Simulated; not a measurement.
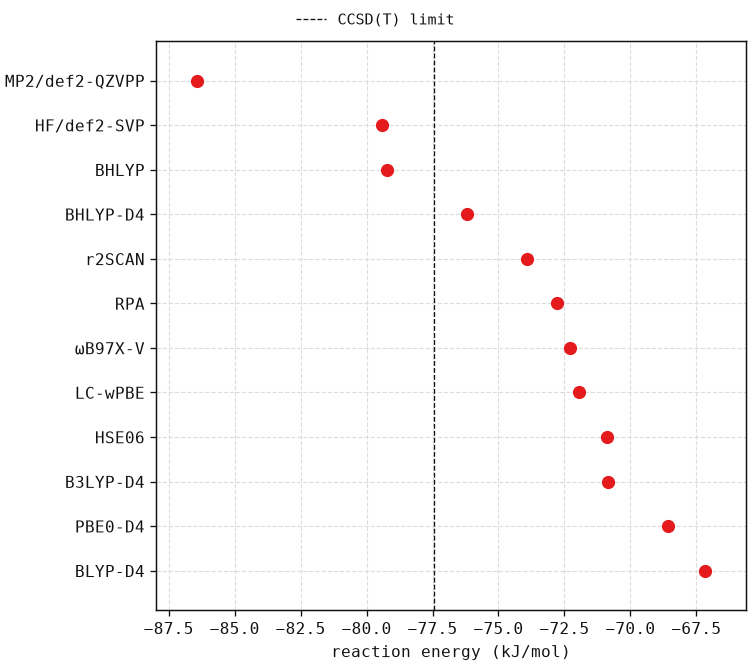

Electronic reaction energy of Si₂H₅OCl (O[SiH2][SiH2]Cl) + H₂Se ([SeH2]) → SiH₄SeO (O[SiH2][SeH]) + SiH₃Cl ([SiH3]Cl) (SMILES in brackets) at several levels (functionals in def2-TZVPP unless a basis is named), isolated molecules at PBE0-D4 triple-zeta geometries, minima by their frequencies, no zero-point or thermal terms. The line is frozen-core CCSD(T) at the basis limit (MP2 extrapolated from triple and quadruple zeta, plus CCSD(T) less MP2 in a smaller set). RPA holds a correlation term that converges slowly with the basis, so part of the distance to the limit is basis error. No dispersion term is added to BHLYP, r2SCAN, LC-wPBE and HSE06. The distance of MP2/def2-QZVPP and HF/def2-SVP to the limit includes basis error.

> What range do the values span, the line included?

From −86.4 kJ/mol (MP2/def2-QZVPP) to −67.2 kJ/mol (BLYP-D4).

> Give the values.

```tsv
level	kJ/mol	less CCSD(T) limit
MP2/def2-QZVPP	−86.4	−9.0
HF/def2-SVP	−79.4	−2.0
BHLYP	−79.2	−1.8
BHLYP-D4	−76.2	1.3
r2SCAN	−73.9	3.5
RPA	−72.8	4.7
ωB97X-V	−72.3	5.2
LC-wPBE	−71.9	5.5
HSE06	−70.9	6.6
B3LYP-D4	−70.8	6.6
PBE0-D4	−68.6	8.9
BLYP-D4	−67.2	10.3
CCSD(T) limit	−77.5	0.0
```

Note: no scalar relativity up to krypton; outer-core shells are correlated without core-valence functions, which makes the correlated values less sure; one conformer of each flexible molecule.
